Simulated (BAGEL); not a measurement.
# One shape, several levels: CHClFN (SMILES [H]/N=C(/F)Cl)

Aim: a comparison of 3 runs (HF/def2-SVP, B3LYP/6-31G*, PBE0/def2-SVP) of CHClFN. 

Program for the calculation: BAGEL 1.2.2.

## 1. The structure to begin with

CHClFN: 5 atoms, total charge 0, spin state singlet. SMILES: `[H]/N=C(/F)Cl`. Geometry: relaxed at PBE0-D4/def2-TZVP.

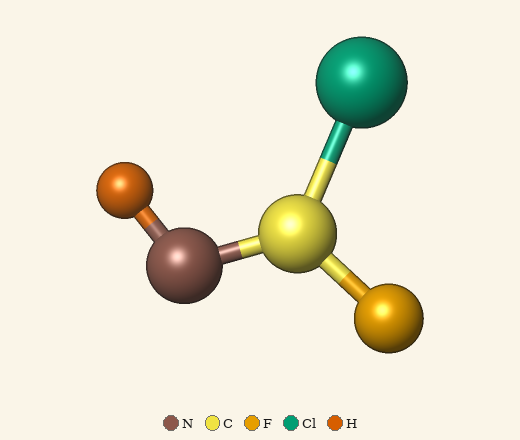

Viewed from a chosen angle; nitrogen brown, carbon yellow, fluorine amber, chlorine teal, hydrogen orange.

## 2. The energy at HF/def2-SVP (run 1)

File input.json:

```json
{ "bagel" : [

{
  "title" : "molecule",
  "basis" : "svp",
  "df_basis" : "qzvpp-jkfit",
  "angstrom" : true,
  "geometry" : [
    { "atom" : "N", "xyz" : [    0.321100,    0.940500,    0.274400 ] },
    { "atom" : "C", "xyz" : [    0.137900,   -0.274600,    0.128500 ] },
    { "atom" : "F", "xyz" : [    0.810300,   -1.157400,    0.832100 ] },
    { "atom" : "Cl", "xyz" : [   -0.953500,   -1.081700,   -0.943200 ] },
    { "atom" : "H", "xyz" : [   -0.266000,    1.499600,   -0.333300 ] }
  ]
},
{ "title" : "hf", "df" : false },
{ "title" : "print", "file" : "orbitals.molden", "orbitals" : true }

]}
```

The run is started by

```bash
BAGEL_NUM_THREADS=1 BAGEL input.json > input.out
```

What it wrote:

```text
* using 1 threads per process

  ===============================================================
  ===============================================================

  *** Geometry ***

  { "atom" : "N", "xyz" : [      0.606791,      1.777287,      0.518541 ] },
  { "atom" : "C", "xyz" : [      0.260593,     -0.518919,      0.242830 ] },
  { "atom" : "F", "xyz" : [      1.531245,     -2.187169,      1.572441 ] },
  { "atom" : "Cl", "xyz" : [     -1.801854,     -2.044117,     -1.782390 ] },
  { "atom" : "H", "xyz" : [     -0.502667,      2.833833,     -0.629846 ] },

  Number of auxiliary basis functions:      375

  Since a DF basis is specified, we compute 2- and 3-index integrals:
    o Being stored without compression. Storage requirement is 0.013 GB

  Number of basis functions:       65
  Number of electrons      :       40

    * METHOD: MOLECULE                             0.11

  *** RHF ***

  === Nuclear Repulsion ===
   151.8811509538

      * DIIS with orbital gradients will be used.

  === RHF iteration (svp) ===
      0       -641.33072168          0.06607922           0.16
      1       -648.61577747          0.08526958           0.16
      2       -651.26140208          0.02311764           0.15
      3       -651.48343690          0.00815258           0.15
      4       -651.51001460          0.00209872           0.15
      5       -651.51277655          0.00082891           0.15
      6       -651.51328566          0.00023183           0.15
      7       -651.51334012          0.00009651           0.15
      8       -651.51334558          0.00004462           0.14
      9       -651.51334760          0.00001338           0.14
     10       -651.51334780          0.00000312           0.14
     11       -651.51334781          0.00000110           0.14
     12       -651.51334781          0.00000036           0.13
     13       -651.51334781          0.00000014           0.13
     14       -651.51334781          0.00000005           0.13
     15       -651.51334781          0.00000002           0.13
     16       -651.51334781          0.00000000           0.12
    * SCF iteration converged.

    * Permanent dipole moment:
           (    0.574202,    -0.138055,     0.581473) a.u.

    * METHOD: HF                                   2.55

    * METHOD: PRINT                                0.01

  ===============================================================
```

It took 2.8 s on 1 thread of Arm Neoverse V1, shared host.

## 3. A single-point energy at B3LYP/6-31G(d) (density fitting with qzvpp-jkfit, spherical functions) (run 2)

File input.json:

```json
{ "bagel" : [

{
  "title" : "molecule",
  "basis" : "6-31gs.json",
  "df_basis" : "qzvpp-jkfit",
  "angstrom" : true,
  "geometry" : [
    { "atom" : "N", "xyz" : [       0.321100,       0.940500,       0.274400 ] },
    { "atom" : "C", "xyz" : [       0.137900,      -0.274600,       0.128500 ] },
    { "atom" : "F", "xyz" : [       0.810300,      -1.157400,       0.832100 ] },
    { "atom" : "Cl", "xyz" : [      -0.953500,      -1.081700,      -0.943200 ] },
    { "atom" : "H", "xyz" : [      -0.266000,       1.499600,      -0.333300 ] }
  ]
},

{
  "title" : "ks",
  "xc_func" : "b3lyp"
},

{
  "title" : "print",
  "file" : "orbitals.molden",
  "orbitals" : true
}

]}
```

The basis set 6-31G* is read from a file made from the Basis Set Exchange's data (not shown).

The run is started by

```bash
BAGEL_NUM_THREADS=1 BAGEL input.json > input.out
```

What it wrote:

```text
* using 1 threads per process

  ===============================================================
  ===============================================================

  *** Geometry ***

  { "atom" : "N", "xyz" : [      0.606791,      1.777287,      0.518541 ] },
  { "atom" : "C", "xyz" : [      0.260593,     -0.518919,      0.242830 ] },
  { "atom" : "F", "xyz" : [      1.531245,     -2.187169,      1.572441 ] },
  { "atom" : "Cl", "xyz" : [     -1.801854,     -2.044117,     -1.782390 ] },
  { "atom" : "H", "xyz" : [     -0.502667,      2.833833,     -0.629846 ] },

  Number of auxiliary basis functions:      375

  Since a DF basis is specified, we compute 2- and 3-index integrals:
    o Being stored without compression. Storage requirement is 0.012 GB

  Number of basis functions:       62
  Number of electrons      :       40

    * METHOD: MOLECULE                             0.12

  *** Kohn-Sham DFT ***

    * Removing 8229 points whose weight is below 1.00e-10
    * Grid points: 66301

  === Nuclear Repulsion ===
   151.8811509538

       - DIIS with orbital gradients will be used.

  === KS iteration (b3lyp / 6-31gs.json) ===
      0       -627.93490782          0.17589426           0.15
      1       -574.66399264          0.23364418           0.13
      2       -617.04559344          0.20853030           0.11
      3       -643.70481798          0.13393326           0.11
      4       -652.61109069          0.05551381           0.11
      5       -652.86080647          0.04969868           0.11
      6       -653.44687811          0.00625776           0.11
      7       -653.45595004          0.00497271           0.11
      8       -653.46257061          0.00126491           0.11
      9       -653.46304310          0.00066781           0.11
     10       -653.46323045          0.00013177           0.11
     11       -653.46323460          0.00007319           0.11
     12       -653.46323574          0.00002131           0.11
     13       -653.46323587          0.00000599           0.11
     14       -653.46323588          0.00000330           0.11
     15       -653.46323588          0.00000092           0.11
     16       -653.46323588          0.00000031           0.11
     17       -653.46323588          0.00000006           0.11
     18       -653.46323588          0.00000004           0.11
     19       -653.46323588          0.00000001           0.11
     20       -653.46323588          0.00000000           0.11
    * SCF iteration converged.

    * Permanent dipole moment:
           (    0.425990,    -0.120100,     0.431940) a.u.

    * METHOD: KS                                   2.60

    * METHOD: PRINT                                0.01

  ===============================================================
```

It took 2.9 s on 1 thread of Arm Neoverse V1, shared host; peak memory 0.23 GiB.

## 4. The energy at PBE0/def2-SVP (density fitting with qzvpp-jkfit) (run 3)

File job.json:

```json
{ "bagel": [

{
  "title": "molecule",
  "basis": "svp",
  "df_basis": "qzvpp-jkfit",
  "angstrom": "true",
  "geometry": [
    { "atom": "N", "xyz": [       0.321100,       0.940500,       0.274400 ] },
    { "atom": "C", "xyz": [       0.137900,      -0.274600,       0.128500 ] },
    { "atom": "F", "xyz": [       0.810300,      -1.157400,       0.832100 ] },
    { "atom": "Cl", "xyz": [      -0.953500,      -1.081700,      -0.943200 ] },
    { "atom": "H", "xyz": [      -0.266000,       1.499600,      -0.333300 ] }
  ]
},

{
  "title": "ks",
  "xc_func": "pbe0"
},

{
  "title": "print",
  "file": "orbitals.molden",
  "orbitals": "true"
}

]}
```

The run is started by

```bash
BAGEL_NUM_THREADS=1 BAGEL job.json > job.out
```

What it wrote:

```text
* using 1 threads per process

  ===============================================================
  ===============================================================

  *** Geometry ***

  { "atom" : "N", "xyz" : [      0.606791,      1.777287,      0.518541 ] },
  { "atom" : "C", "xyz" : [      0.260593,     -0.518919,      0.242830 ] },
  { "atom" : "F", "xyz" : [      1.531245,     -2.187169,      1.572441 ] },
  { "atom" : "Cl", "xyz" : [     -1.801854,     -2.044117,     -1.782390 ] },
  { "atom" : "H", "xyz" : [     -0.502667,      2.833833,     -0.629846 ] },

  Number of auxiliary basis functions:      375

  Since a DF basis is specified, we compute 2- and 3-index integrals:
    o Being stored without compression. Storage requirement is 0.013 GB

  Number of basis functions:       65
  Number of electrons      :       40

    * METHOD: MOLECULE                             0.11

  *** Kohn-Sham DFT ***

    * Removing 8229 points whose weight is below 1.00e-10
    * Grid points: 66301

  === Nuclear Repulsion ===
   151.8811509538

       - DIIS with orbital gradients will be used.

  === KS iteration (pbe0 / svp) ===
      0       -626.88495349          0.15340763           0.15
      1       -566.40119856          0.26828317           0.14
      2       -619.31635410          0.18605685           0.14
      3       -649.17758378          0.11915180           0.14
      4       -652.25819472          0.04542381           0.14
      5       -652.48001791          0.03483668           0.14
      6       -652.81155334          0.00997165           0.14
      7       -652.83461900          0.00348990           0.14
      8       -652.83896232          0.00105746           0.14
      9       -652.83935931          0.00016235           0.14
     10       -652.83935556          0.00019905           0.14
     11       -652.83936654          0.00003584           0.14
     12       -652.83936699          0.00000462           0.14
     13       -652.83936699          0.00000215           0.14
     14       -652.83936699          0.00000067           0.14
     15       -652.83936699          0.00000019           0.14
     16       -652.83936699          0.00000005           0.14
     17       -652.83936699          0.00000003           0.14
     18       -652.83936699          0.00000001           0.14
    * SCF iteration converged.

    * Permanent dipole moment:
           (    0.479923,    -0.130488,     0.486479) a.u.

    * METHOD: KS                                   2.98

    * METHOD: PRINT                                0.01

  ===============================================================
```

Wall time 3.3 s (1 thread of Arm Neoverse V1, shared host); peak memory 0.23 GiB.

## 5. Overview of the runs

```csv
run,level,integral approximation,energy (Eh),dipole moment (D),HOMO energy (eV),LUMO energy (eV),wall time
1,HF/def2-SVP,none,-651.513348,2.11,-12.31,4.26,2.8 s
2,"B3LYP/6-31G* (density fitting with qzvpp-jkfit, spherical functions)",qzvpp-jkfit,-653.463236,1.57,-8.50,-0.28,2.9 s
3,PBE0/def2-SVP (density fitting with qzvpp-jkfit),qzvpp-jkfit,-652.839367,1.77,-8.84,-0.12,3.3 s
```

## 6. What came out

```
            quantity          value
 run 3: total energy  -652.83937 Eh
run 3: dipole moment         1.77 D
  run 3: HOMO energy       -8.84 eV
  run 3: LUMO energy       -0.12 eV
run 3: HOMO–LUMO gap        8.72 eV
```

In words: The dipole moment (its size) runs from 1.57 D (B3LYP/6-31G*) to 2.11 D (HF/def2-SVP). The two ends differ in method and basis. The HOMO–LUMO gap runs from 8.22 eV (B3LYP/6-31G*) to 16.58 eV (HF/def2-SVP). Totals of different functionals can't be ranked against each other. All runs together took 9 s, the longest 3.3 s.
